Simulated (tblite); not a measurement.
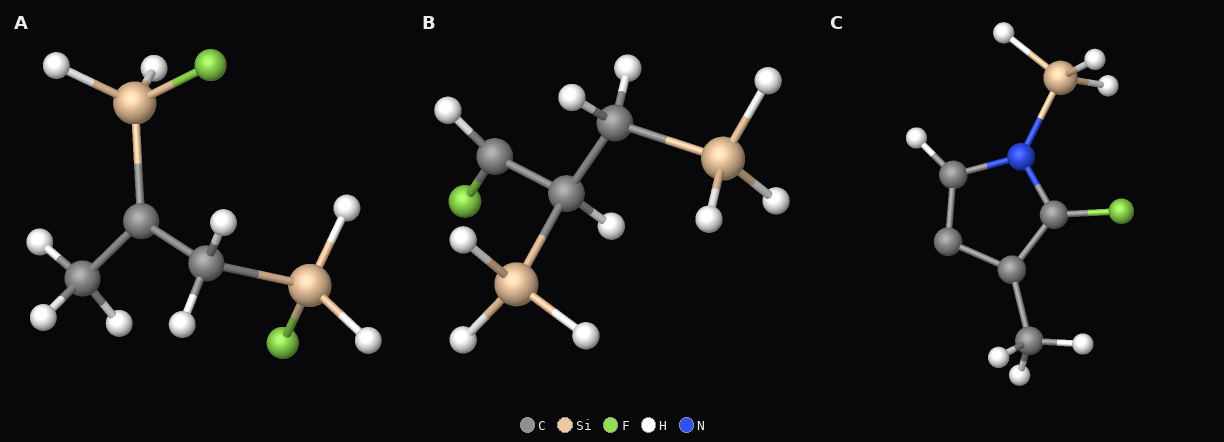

Simulated data, not a measurement (program: tblite).

State: neutral, doublet.

Question: Match each picture to its SMILES.
(1) Cc1[c]cn([SiH3])c1F
(2) C[C](C[SiH2]F)[SiH2]F
(3) F[CH][C@H]([SiH3])C[SiH3]

Answer: A is (2), B is (3), C is (1).

Cost: 3 timed runs behind this (inputs of 15 to 16 atoms) took 0.55 to 0.65 s of wall time each, on one thread of AMD EPYC 7B13 or Intel Xeon at 2.6 GHz. The hosts were shared with other jobs, which can slow a run.
